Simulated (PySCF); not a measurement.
```xyz
14
charge 0, multiplicity 1
C     2.4218    0.1886   -0.0075
C     1.1086   -0.4532   -0.3283
O     0.8657   -1.1604   -1.2625
O     0.1813   -0.1269    0.6114
C    -1.1342   -0.5876    0.4037
C    -2.0256    0.5752   -0.0334
F    -2.1786    1.4872    0.9328
F    -3.2524    0.1430   -0.3555
F    -1.5374    1.2148   -1.0988
H     2.4437    0.5063    1.0297
H     2.5430    1.0581   -0.6515
H     3.2291   -0.5064   -0.2206
H    -1.1453   -1.3505   -0.3861
H    -1.5203   -0.9887    1.3443
```

Describe the molecule in this file.

The molecule is C4H5F3O2. SMILES: `CC(=O)OCC(F)(F)F`. It has no ring. Among its groups: ester, C–F bond. The point group is C1. Coordination: 3 C tetrahedral; 1 C trigonal planar; 1 O bent.

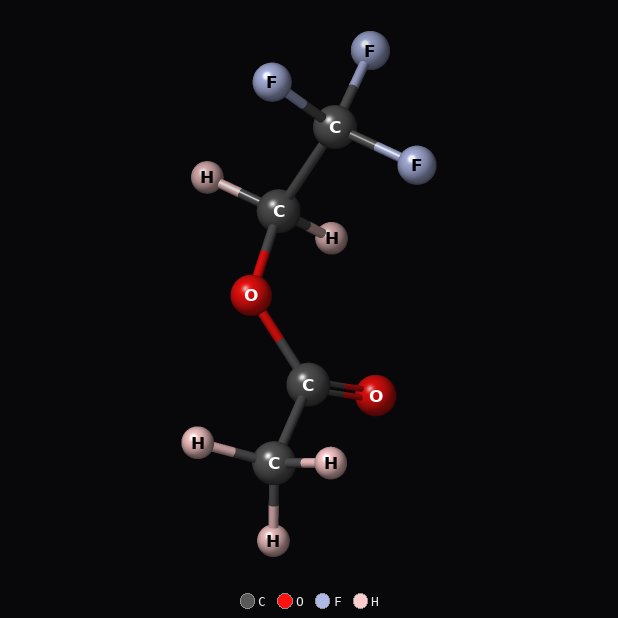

Simulated data, not a measurement (program: PySCF).

Time and hardware: the TDDFT wB97X-D/def2-SVPD run behind this (14 atoms in its input) took 93 s of wall time on one thread (processor not recorded).
